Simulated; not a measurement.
# Barriers and T(E) in SiC/NbC

Is SiC/NbC a contact for electrons or for holes? The semiconductor is SiC zinc blende(111), undoped, with its far face capped by hydrogen, and the metal is NbC rock salt(111), with SiC wurtzite(0001) between them (whole bilayers). After relaxation the nearest pair at the metal is C–Si at 1.86 Å, along the normal. The common net has a side of 3.097 Å, which strains the semiconductor by +0.0 %, the layer between by +0.2 % and the metal by -2.7 %, against typed lattice constants near PBE's. The first steps treat the bulk crystals alone.

Method: PBE DFT, plane waves, PAW files, in the first sound run; inputs show where later runs differ.

### Step 1. Starting point

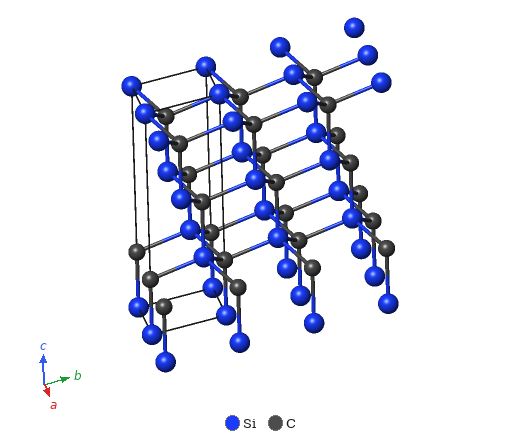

The starting structure, seen slightly off an axis (silicon blue, carbon dark grey). 2×3×1 cells are drawn. Bonds to atoms that aren't drawn are left out. Some periodic images of atoms are drawn too.

### Step 2. Layer spacing of the electrode, electrode SiC zinc blende(111)

The electrode is held to the junction's net and relaxed along the normal; its spacing is used for the ideal lead layers.

The input, input.yaml:

```yaml
crystal:
  lattice:
    - [3.097, 0.0, 0.0]
    - [-1.5485, 2.6820806755, 0.0]
    - [0.0, 0.0, 7.5866014998]
  atoms:
    - { symbol: Si, position: [0.0, 0.0, 0.0] }
    - { symbol: C, position: [0.0, 0.0, 0.25] }
    - { symbol: Si, position: [0.3333333333, 0.6666666667, 0.3333333333] }
    - { symbol: C, position: [0.3333333333, 0.6666666667, 0.5833333333] }
    - { symbol: Si, position: [0.6666666667, 0.3333333333, 0.6666666667] }
    - { symbol: C, position: [0.6666666667, 0.3333333333, 0.9166666667] }
kpoints:
  mp_grid: { grid: [12, 12, 4] }
scf:
  occupations: { method: fermi_dirac, width: 0.1 }
  max_iter: 150
hamiltonian:
  xc: pbe
relax:
  f_tol: 0.01
  max_steps: 40
  cell: { fix: [a, b, angles] }
```

The run is started by

```sh
> dft run input.yaml --threads 4 --pin off --max-ram 16384MiB --backend cpu --events-out ev --progress --plain --runs-dir out
```

Numbers of over 12 decimals in the logs are rounded to 6 here.

The program printed:

```text
Engine: dft, aarch64-unknown-linux-gnu
Pseudopotentials: kind: paw
Pseudopotential: Si, paw, valence charge 4, recommended cutoff 420 eV (normal), Si.paw
Pseudopotential: C, paw, valence charge 4, recommended cutoff 420 eV (normal), C.paw
Functional definition: PBE
  parameter kappa = 0.804
  parameter beta = 0.066725
  exchange = pbe_x(kappa = kappa, mu = beta*pi^2/3)
  correlation = pbe_c(beta = beta)
Crystal: 6 atoms, lattice volume = 63.017 Å³
Basis set: ecut = 420 eV, 1225 PW (Γ), exchange–correlation on 48×48×108 points (8 copies of the dense FFT grid, shifted against one another)
Bands: 18, of which v1, the nominal top of the filled ones, is band 12 counted from 1 (11 counted from 0)
Symmetry: 18 space group operations
Space group: R3m (ITA 160), of the structure as read, at distance tolerance 4.0e-5 Å
k-points: 69 of 576 (time reversal used)
Non-local potential: Si, projectors of the file, l = 0: 2, l = 1: 2, l = 2: 2
Non-local potential: C, projectors of the file, l = 0: 2, l = 1: 2, l = 2: 1
PAW form: soft (Blöchl's): semilocal exchange-correlation on the pseudo side does not see the compensation charge
PAW one-centre angular grid: Si, 110 points (default); XC on 64 Gauss nodes
PAW one-centre angular grid: C, 110 points (default); XC on 64 Gauss nodes
Initial density: superposition of atomic densities (neutral atoms: chi_scale 0, normalization atom), corrected by the library's trained network
Initial wavefunctions: pseudopotential atomic-orbital guess
Functional: x = pbe(κ = 0.804, μ = 0.219515), c = pbe(β = 0.066725)
SCF iter   1: F=—  HF=-2661.480583 eV  |F-HF|=—  |Δ(HF+E_count)|=         —  Δρ=2.38e-3  dr2=3.80e-3  ethr=1.77e-3  ⟨swp⟩=5.7  Hψ=7146  notcnv=0
preconditioner: auto → none  [insulator: Δε(μ)=1.348 eV  Ē_g=11.854 eV  σ=0.100 eV  W_gap=1.00  n_scr=4 (ndim 8)  ℏωp=22.9 eV  f_vac=0.000  D(μ)=0.00/eV (n_scr^D=0)  ε∞_Penn≈4.7]
SCF iter   2: F=—  HF=-2661.480514 eV  |F-HF|=—  |Δ(HF+E_count)|=   6.86e-5  Δρ=5.54e-4  dr2=5.85e-5  ethr=1.58e-5  ⟨swp⟩=2.3  Hψ=2590  notcnv=0
SCF iter   3: F=—  HF=-2661.480679 eV  |F-HF|=—  |Δ(HF+E_count)|=   1.65e-4  Δρ=2.58e-4  dr2=1.20e-5  ethr=2.44e-7  ⟨swp⟩=2.8  Hψ=1980  notcnv=0
iter 4 did not close the SCF: its close was put off for the readings that it lacked (scf_convergence_deferred on its scf_iter line)
SCF iter   4: F=-2661.480725 eV  HF=-2661.480725 eV  |F-HF|=1.88e-7  |Δ(HF+E_count)|=   4.61e-5  Δρ=1.36e-5  dr2=5.17e-8  ethr=5.01e-8  ⟨swp⟩=2.0  Hψ=1946  notcnv=0
iter 5 did not close the SCF: its close was put off for the readings that it lacked (scf_convergence_deferred on its scf_iter line)
SCF iter   5: F=-2661.480725 eV  HF=-2661.480725 eV  |F-HF|=7.41e-10  |Δ(HF+E_count)|=   2.12e-7  Δρ=1.49e-6  dr2=9.24e-10  ethr=2.16e-10  ⟨swp⟩=2.0  Hψ=1968  notcnv=0
SCF iter   6: F=-2661.480725 eV  HF=-2661.480725 eV  |F-HF|=3.09e-11  |Δ(HF+E_count)|=  8.72e-10  Δρ=2.40e-7  dr2=2.16e-11  ethr=3.85e-12  ⟨swp⟩=1.4  Hψ=3467  notcnv=0
SCF 1 converged in 6 iterations: F = -2661.480725 eV  dr2 = 2.16e-11
  greatest PAW one-centre occupation: 0.643 electrons in one spin orbital (limit 2), on the C atom at site 5 (counted from 0), in its partial waves of l = 0
relax step   1: F+E_penalty+E_count = -2661.48072521 eV  Δ(F+E_penalty+E_count) = +0.000e0 eV  max|allowed force component| = 6.019e-4 eV/Å  Δτ_max = 0.0000 Å  P = -0.028 GPa  Ω = 63.017 Å³  fix = [a, b, alpha, beta, gamma]  reactions: a -0.015, b -0.015 GPa  (6 SCF iters, dr2 threshold 1.00e-7 eV, accepted)
Crystal: 6 atoms, lattice volume = 63.013 Å³
Initial density: handed on by an earlier stage of this run
Initial wavefunctions: those handed on with the density
iter 1 solved again at ethr=1.37e-9 eV; its pass at ethr=3.10e-3 eV (dr2=3.29e-7 eV) is discarded
SCF iter   1: F=—  HF=-2661.480711 eV  |F-HF|=—  |Δ(HF+E_count)|=         —  Δρ=2.20e-5  dr2=3.34e-7  ethr=1.37e-9  ⟨swp⟩=2.7  Hψ=6870  notcnv=0
preconditioner: auto → none  [insulator: Δε(μ)=1.373 eV  Ē_g=11.864 eV  σ=0.100 eV  W_gap=1.00  n_scr=4 (ndim 8)  ℏωp=22.9 eV  f_vac=0.000  D(μ)=0.00/eV (n_scr^D=0)  ε∞_Penn≈4.7]
SCF iter   2: F=—  HF=-2661.480735 eV  |F-HF|=—  |Δ(HF+E_count)|=   2.39e-5  Δρ=5.92e-6  dr2=1.72e-8  ethr=1.37e-9  ⟨swp⟩=2.0  Hψ=2070  notcnv=0
iter 3 did not close the SCF: its close was put off for the readings that it lacked (scf_convergence_deferred on its scf_iter line)
SCF iter   3: F=-2661.480735 eV  HF=-2661.480735 eV  |F-HF|=8.64e-11  |Δ(HF+E_count)|=   4.45e-9  Δρ=1.91e-6  dr2=1.30e-9  ethr=7.19e-11  ⟨swp⟩=2.1  Hψ=2054  notcnv=0
iter 4 did not close the SCF: its close was put off for the readings that it lacked (scf_convergence_deferred on its scf_iter line)
SCF iter   4: F=-2661.480735 eV  HF=-2661.480735 eV  |F-HF|=1.64e-11  |Δ(HF+E_count)|=  2.50e-11  Δρ=3.09e-7  dr2=2.37e-11  ethr=5.40e-12  ⟨swp⟩=2.0  Hψ=2072  notcnv=0
iter 5 did not close the SCF: its close was put off for the readings that it lacked (scf_convergence_deferred on its scf_iter line)
SCF iter   5: F=-2661.480735 eV  HF=-2661.480735 eV  |F-HF|=9.09e-13  |Δ(HF+E_count)|=  1.86e-11  Δρ=2.91e-8  dr2=3.26e-13  ethr=1.00e-12  ⟨swp⟩=1.0  Hψ=1242  notcnv=0
iter 6 did not close the SCF: its close was put off for the readings that it lacked (scf_convergence_deferred on its scf_iter line)
SCF iter   6: F=-2661.480735 eV  HF=-2661.480735 eV  |F-HF|=4.55e-13  |Δ(HF+E_count)|=  4.55e-13  Δρ=5.73e-9  dr2=1.10e-14  ethr=1.00e-12  ⟨swp⟩=1.0  Hψ=1242  notcnv=0
SCF iter   7: F=-2661.480735 eV  HF=-2661.480735 eV  |F-HF|=0.00e0  |Δ(HF+E_count)|=  1.36e-12  Δρ=1.24e-9  dr2=7.56e-16  ethr=1.00e-12  ⟨swp⟩=1.0  Hψ=2760  notcnv=0
SCF 2 converged in 7 iterations: F = -2661.480735 eV  dr2 = 7.56e-16
relax step   2: F+E_penalty+E_count = -2661.48073472 eV  Δ(F+E_penalty+E_count) = -9.504e-6 eV  max|allowed force component| = 1.022e-3 eV/Å  Δτ_max = 0.0000 Å  P = -0.011 GPa  Ω = 63.013 Å³  energy of the carried Pulay correction = +8.637e-6 eV  fix = [a, b, alpha, beta, gamma]  reactions: a -0.010, b -0.010 GPa  (7 SCF iters, dr2 threshold 7.10e-9 eV, accepted)
Initial wavefunctions: pseudopotential atomic-orbital guess (no wavefunctions were taken with the density)
iter 1 solved again at ethr=7.88e-8 eV; its pass at ethr=3.10e-3 eV (dr2=1.89e-5 eV) is discarded
SCF iter   1: F=—  HF=-2661.480711 eV  |F-HF|=—  |Δ(HF+E_count)|=         —  Δρ=4.10e-6  dr2=4.73e-9  ethr=7.88e-8  ⟨swp⟩=3.0  Hψ=10492  notcnv=0
eigensolver tolerance schedule: the retry pair's looser diagonalisation over-reported the residual by 3996.91 of it (diagonalisation noise at 0.11 of the residual, at the tolerance the schedule requests for it); recorded, not acted on — ethr = c·dr2/N_el stays at c = 1.0e-1
SCF iter   2: F=—  HF=-2661.480735 eV  |F-HF|=—  |Δ(HF+E_count)|=   2.40e-5  Δρ=2.24e-6  dr2=1.79e-9  ethr=1.97e-11  ⟨swp⟩=3.0  Hψ=2815  notcnv=0
SCF iter   3: F=—  HF=-2661.480735 eV  |F-HF|=—  |Δ(HF+E_count)|=  2.13e-10  Δρ=1.44e-6  dr2=6.54e-10  ethr=7.44e-12  ⟨swp⟩=1.0  Hψ=1242  notcnv=0
SCF iter   4: F=—  HF=-2661.480735 eV  |F-HF|=—  |Δ(HF+E_count)|=  4.27e-11  Δρ=9.20e-7  dr2=2.44e-10  ethr=2.73e-12  ⟨swp⟩=1.0  Hψ=1242  notcnv=0
SCF iter   5: F=—  HF=-2661.480735 eV  |F-HF|=—  |Δ(HF+E_count)|=  1.82e-12  Δρ=7.00e-7  dr2=1.37e-10  ethr=1.02e-12  ⟨swp⟩=1.0  Hψ=1242  notcnv=0
SCF iter   6: F=—  HF=-2661.480735 eV  |F-HF|=—  |Δ(HF+E_count)|=  9.09e-13  Δρ=5.39e-7  dr2=8.16e-11  ethr=1.00e-12  ⟨swp⟩=1.0  Hψ=1242  notcnv=0
iter 7 did not close the SCF: its close was put off for the readings that it lacked (scf_convergence_deferred on its scf_iter line)
SCF iter   7: F=-2661.480735 eV  HF=-2661.480735 eV  |F-HF|=1.82e-12  |Δ(HF+E_count)|=  9.09e-13  Δρ=2.86e-7  dr2=2.31e-11  ethr=1.00e-12  ⟨swp⟩=1.0  Hψ=1242  notcnv=0
iter 8 did not close the SCF: its close was put off for the readings that it lacked (scf_convergence_deferred on its scf_iter line)
SCF iter   8: F=-2661.480735 eV  HF=-2661.480735 eV  |F-HF|=4.55e-13  |Δ(HF+E_count)|=  9.09e-13  Δρ=1.04e-7  dr2=3.04e-12  ethr=1.00e-12  ⟨swp⟩=1.0  Hψ=1242  notcnv=0
iter 9 did not close the SCF: its close was put off for the readings that it lacked (scf_convergence_deferred on its scf_iter line)
SCF iter   9: F=-2661.480735 eV  HF=-2661.480735 eV  |F-HF|=4.55e-13  |Δ(HF+E_count)|=  9.09e-13  Δρ=3.64e-8  dr2=3.63e-13  ethr=1.00e-12  ⟨swp⟩=1.0  Hψ=1242  notcnv=0
iter 10 did not close the SCF: its close was put off for the readings that it lacked (scf_convergence_deferred on its scf_iter line)
SCF iter  10: F=-2661.480735 eV  HF=-2661.480735 eV  |F-HF|=1.36e-12  |Δ(HF+E_count)|=  4.55e-13  Δρ=3.81e-10  dr2=8.67e-17  ethr=1.00e-12  ⟨swp⟩=1.0  Hψ=1242  notcnv=0
SCF iter  11: F=-2661.480735 eV  HF=-2661.480735 eV  |F-HF|=9.09e-13  |Δ(HF+E_count)|=  9.09e-13  Δρ=4.02e-10  dr2=8.26e-17  ethr=1.00e-12  ⟨swp⟩=1.0  Hψ=2766  notcnv=0
SCF 3 converged in 11 iterations: F = -2661.480735 eV  dr2 = 8.26e-17
relax step   3: F+E_penalty+E_count = -2661.48073472 eV  Δ(F+E_penalty+E_count) = +2.274e-12 eV  max|allowed force component| = 1.022e-3 eV/Å  Δτ_max = 0.0000 Å  P = -0.012 GPa  Ω = 63.013 Å³  fix = [a, b, alpha, beta, gamma]  reactions: a -0.011, b -0.011 GPa  stress off target by 1.37e-2 GPa on what of the cell is left free  SCF on the basis re-selected at this cell (its energy is not comparable with the rows above)  (11 SCF iters)
basis re-selected at this cell: Δ(F+E_penalty+E_count) = +2.274e-12 eV, ΔP = -0.000 GPa vs the last step (what re-selecting the basis moved, of the pressure what is left beyond the Pulay correction that the steps carried, after the strain that the cell walked since its last selection, with what the two solves' SCF thresholds leave and, on support functions, any second-order correction that the steps lacked; it is no  [...]
SCF converged after 11 iterations
Free energy (F): -2661.480735 eV
Harris-Foulkes:  -2661.480735 eV  (|F-HF|=9.09e-13)
Internal energy: -2661.480680 eV  (E = F + TS)
E sigma→0 (E₀):  -2661.480708 eV
Entropy (-TS):   -0.000054 eV (-0.009 meV/atom)
Fermi energy:    10.071551 eV
--- Per-component energies (eV) ---
  E_band       = 82.509951
  E_kinetic    = 404.742827
  E_local      = -315.956988  (includes V_loc(G=0)·N_el)
  E_nonlocal   = 154.990211
  E_hartree    = 96.611039
  E_xc         = -315.708293
  E_vxc        = -327.066085  (∫ρ·V_xc dr)
  E_paw        = -1836.062422  (= ΣΔE_a)
  E_vpaw       = -27.422126  (= ΣTr[D̂ρ^β])
  E_aug_tail   = 0.000034  (compensation charges beyond the density's cutoff)
  E_ewald      = -850.097088
  E_smearing   = -0.000054  (= −TS)
  E_closure    = 0.000000  (closes the sum)
  Σ components = -2661.480735   (vs F -2661.480735, Δ=0.00e0)
--- Forces (eV/Å), atoms counted from 1 ---
  atom   1  Si    -0.00000000     0.00000000     0.00102225
  atom   2  C      0.00000000    -0.00000000    -0.00102214
  atom   3  Si    -0.00000000     0.00000000     0.00102225
  atom   4  C      0.00000000    -0.00000000    -0.00102214
  atom   5  Si    -0.00000000     0.00000000     0.00102225
  atom   6  C      0.00000000    -0.00000000    -0.00102214
  max |Σ_I F_I| component: 3.54e-7 eV/Å
--- Stress (GPa, compression-positive) ---
       -0.010601       0.000000      -0.000000
        0.000000      -0.010601      -0.000000
       -0.000000      -0.000000      -0.013740
  P = ⅓ Tr σ = -0.0116 GPa (-0.116 kbar)
--- Relaxed structure (2 steps of the walk, 2 accepted, 1 SCFs on fresh bases) ---
  F+E_penalty+E_count = -2661.48073472 eV   max|allowed force component| = 1.022e-3 eV/Å   (the final SCF, on the basis selected at the relaxed cell)
  cell:  # Å, volume = 63.0125 Å³
    - [3.097000, 0, 0]
    - [-1.548500, 2.682081, 0]
    - [0, 0, 7.586017]
  atoms:
    - { symbol: Si, position: [0, 0, -3.873759538431512e-6] }
    - { symbol: C, position: [0, 0, 0.250004] }
    - { symbol: Si, position: [0.333333, 0.666667, 0.333329] }
    - { symbol: C, position: [0.333333, 0.666667, 0.583337] }
    - { symbol: Si, position: [0.666667, 0.333333, 0.666663] }
    - { symbol: C, position: [0.666667, 0.333333, 0.916671] }
```

The job ended after 5.4 s (4 threads of Arm Neoverse V2, shared host; peak memory 0.42 GiB; 19 s of CPU time).

Little changed from the start: no atom moved by 0.005 Å and no cell edge by 0.1 %.

Numbers from this step:

| Property | Result |
| --- | --- |
| free energy | -2661.4807 eV |
| Fermi energy | 10.07 eV |
| pressure | -0.01165 GPa |

### Step 3. The strained electrode, electrode NbC rock salt(111)

System of this step: NbC. Symmetry: R-3m, No. 166, trigonal system. The conventional cell has a = 3.097 Å, b = 3.097 Å, c = 7.940 Å, α = 90.00°, β = 90.00°, γ = 120.00°. Nb has 6 C at 2.22 Å nearest. Nearest to C lie 6 Nb at 2.22 Å. Farther neighbours are not listed.

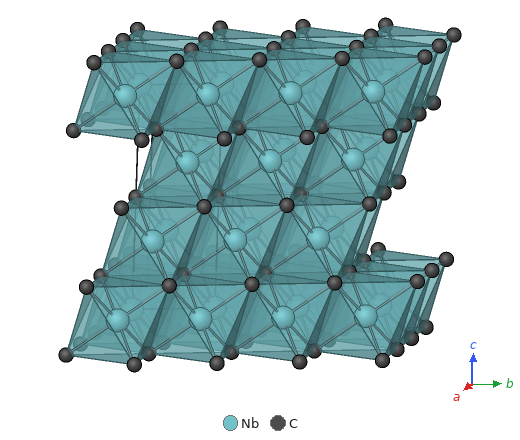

The cell of this step (niobium teal, carbon dark grey). 2×3×1 cells are drawn. Some periodic images of atoms are drawn too.

The electrode is held to the junction's net and relaxed along the normal; its spacing is used for the ideal lead layers.

input.yaml, the sections that differ from step 2:

```yaml
crystal:
  lattice:
    - [3.097, 0.0, 0.0]
    - [-1.5485, 2.6820806755, 0.0]
    - [0.0, 0.0, 7.9399398645]
  atoms:
    - { symbol: Nb, position: [0.0, 0.0, 0.0] }
    - { symbol: C, position: [0.3333333333, 0.6666666667, 0.1666666667] }
    - { symbol: Nb, position: [0.6666666667, 0.3333333333, 0.3333333333] }
    - { symbol: C, position: [0.0, 0.0, 0.5] }
    - { symbol: Nb, position: [0.3333333333, 0.6666666667, 0.6666666667] }
    - { symbol: C, position: [0.6666666667, 0.3333333333, 0.8333333333] }
# kpoints, scf, hamiltonian, relax: as in step 2
```

The program printed:

```text
[...]
Crystal: 6 atoms, lattice volume = 65.952 Å³
Basis set: ecut = 420 eV, 1263 PW (Γ), exchange–correlation on 48×48×108 points (8 copies of the dense FFT grid, shifted against one another)
Bands: 32, of which v1, the nominal top of the filled ones, is band 26 counted from 1 (25 counted from 0)
Symmetry: 36 space group operations
[...]
k-points: 69 of 576
[...]
SCF iter   1: F=—  HF=-14412.838147 eV  |F-HF|=—  |Δ(HF+E_count)|=         —  Δρ=3.90e-3  dr2=1.23e-2  ethr=1.77e-3  ⟨swp⟩=5.0  Hψ=8850  notcnv=0
[...]
SCF iter   6: F=-14412.834912 eV  HF=-14412.834912 eV  |F-HF|=8.48e-10  |Δ(HF+E_count)|=   1.36e-8  Δρ=1.98e-6  dr2=2.55e-9  ethr=9.54e-11  ⟨swp⟩=1.8  Hψ=6944  notcnv=0
SCF 1 converged in 6 iterations: F = -14412.834912 eV  dr2 = 2.55e-9
[...]
relax step   1: F+E_penalty+E_count = -14412.83491210 eV  Δ(F+E_penalty+E_count) = +0.000e0 eV  max|allowed force component| = 3.812e-26 eV/Å  Δτ_max = 0.0000 Å  P = +8.311 GPa  Ω = 65.952 Å³  fix = [a, b, alpha, beta, gamma]  reactions: a +13.860, b +13.860 GPa  (6 SCF iters, dr2 threshold 1.00e-7 eV, accepted)
Crystal: 6 atoms, lattice volume = 65.355 Å³
[...]
SCF iter   5: F=-14412.836584 eV  HF=-14412.836584 eV  |F-HF|=1.21e-9  |Δ(HF+E_count)|=   7.94e-8  Δρ=4.93e-6  dr2=1.20e-8  ethr=1.18e-9  ⟨swp⟩=4.0  Hψ=6415  notcnv=0
SCF 2 converged in 5 iterations: F = -14412.836584 eV  dr2 = 1.20e-8
relax step   2: F+E_penalty+E_count = -14412.83658407 eV  Δ(F+E_penalty+E_count) = -1.672e-3 eV  max|allowed force component| = 2.914e-26 eV/Å  Δτ_max = 0.0000 Å  P = +11.385 GPa  Ω = 65.355 Å³  energy of the carried Pulay correction = +9.003e-4 eV  fix = [a, b, alpha, beta, gamma]  reactions: a +15.874, b +15.874 GPa  (5 SCF iters, dr2 threshold 6.00e-7 eV, accepted)
Crystal: 6 atoms, lattice volume = 65.632 Å³
[...]
SCF iter   4: F=-14412.838216 eV  HF=-14412.838216 eV  |F-HF|=6.43e-9  |Δ(HF+E_count)|=   5.07e-7  Δρ=1.65e-5  dr2=1.11e-7  ethr=1.18e-9  ⟨swp⟩=2.9  Hψ=9051  notcnv=0
SCF 3 converged in 4 iterations: F = -14412.838216 eV  dr2 = 1.11e-7
relax step   3: F+E_penalty+E_count = -14412.83821589 eV  Δ(F+E_penalty+E_count) = -1.632e-3 eV  max|allowed force component| = 2.541e-26 eV/Å  Δτ_max = 0.0000 Å  P = +9.942 GPa  Ω = 65.632 Å³  energy of the carried Pulay correction = +4.821e-4 eV  fix = [a, b, alpha, beta, gamma]  reactions: a +14.926, b +14.926 GPa  (4 SCF iters, dr2 threshold 6.00e-7 eV, accepted)
[...]
SCF iter   5: F=-14412.837797 eV  HF=-14412.837797 eV  |F-HF|=3.64e-12  |Δ(HF+E_count)|=  9.46e-11  Δρ=8.37e-8  dr2=2.35e-12  ethr=1.00e-12  ⟨swp⟩=4.0  Hψ=6770  notcnv=0
SCF 4 converged in 5 iterations: F = -14412.837797 eV  dr2 = 2.35e-12
relax step   4: F+E_penalty+E_count = -14412.83779693 eV  Δ(F+E_penalty+E_count) = +4.190e-4 eV  max|allowed force component| = 1.707e-26 eV/Å  Δτ_max = 0.0000 Å  P = +9.934 GPa  Ω = 65.632 Å³  fix = [a, b, alpha, beta, gamma]  reactions: a +14.922, b +14.922 GPa  stress off target by 3.99e-2 GPa on what of the cell is left free  SCF on the basis re-selected at this cell (its energy is not comparable with the rows above)  (5 SCF iters)
[...]
SCF converged after 5 iterations
Free energy (F): -14412.837797 eV
[...]
Internal energy: -14412.762221 eV  (E = F + TS)
E sigma→0 (E₀):  -14412.800009 eV
Entropy (-TS):   -0.075576 eV (-12.596 meV/atom)
Fermi energy:    19.227846 eV
[...]
--- Stress (GPa, compression-positive) ---
       14.921554       0.000000       0.000000
       -0.000000      14.921554      -0.000000
        0.000000      -0.000000      -0.039856
  P = ⅓ Tr σ = 9.9344 GPa (99.344 kbar)
--- Relaxed structure (3 steps of the walk, 3 accepted, 1 SCFs on fresh bases) ---
[...]
cell:  # Å, volume = 65.6319 Å³
    - [3.097000, 0, 0]
    - [-1.548500, 2.682081, 0]
    - [0, 0, 7.901368]
  atoms:
    - { symbol: Nb, position: [0, 0, 0] }
    - { symbol: C, position: [0.333333, 0.666667, 0.166667] }
    - { symbol: Nb, position: [0.666667, 0.333333, 0.333333] }
    - { symbol: C, position: [0, 0, 0.500000] }
    - { symbol: Nb, position: [0.333333, 0.666667, 0.666667] }
    - { symbol: C, position: [0.666667, 0.333333, 0.833333] }
```

Elapsed: 5.7 s, on 4 threads; peak memory 0.44 GiB.

Step by step:

| step | energy less that of the first step (eV) | largest force component (eV/Å) | pressure (GPa) | volume (Å³) |
| --- | --- | --- | --- | --- |
| 1 | 0.0000 | 0.0000 | 8.31 | 65.95 |
| 2 | -0.0017 | 0.0000 | 11.38 | 65.36 |
| 3 | -0.0033 | 0.0000 | 9.94 | 65.63 |
| 4* | -0.0029 | 0.0000 | 9.93 | 65.63 |

Relaxation steps marked * repeat the geometry before them on a plane-wave basis chosen anew for their cell, so energy and pressure can jump there.

Forces are held to the 36 operations that the run works with; a distortion that breaks them can't arise in this run.

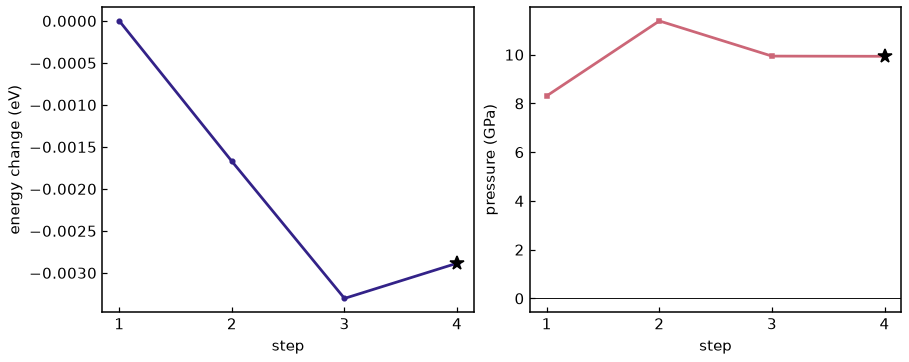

Energy and pressure along the relaxation. Stars mark steps on a basis chosen anew.

| conventional cell, symmetrised | before | after | change |
| --- | --- | --- | --- |
| a (Å) | 3.097 | 3.097 | -0.0 % |
| b (Å) | 3.097 | 3.097 | -0.0 % |
| c (Å) | 7.940 | 7.901 | -0.5 % |
| volume (Å³/atom) | 10.99 | 10.94 | -0.5 % |

The relaxed structure:

```xyz
6
Lattice="3.0970 0.0000 0.0000 -1.5485 2.6821 0.0000 0.0000 0.0000 7.9014" Properties=species:S:1:pos:R:3 pbc="T T T"
Nb    0.0000    0.0000    0.0000
C     0.0000    1.7881    1.3169
Nb    1.5485    0.8940    2.6338
C     0.0000    0.0000    3.9507
Nb    0.0000    1.7881    5.2676
C     1.5485    0.8940    6.5845
```

Numbers from this step:

- free energy: -14412.8378 eV
- Fermi energy: 19.23 eV
- pressure: 9.934 GPa

[end of part 1 of 5]

[Logs are printed without paths, hosts, clocks, repeated set-up lines and the standing remarks that a program may print on its own settings, such as how far it seeks lower states.]

[Hosts, paths, dates, database ids (printed as entryN), source tags and the programs' standing remarks are cut or masked in the printed files.]
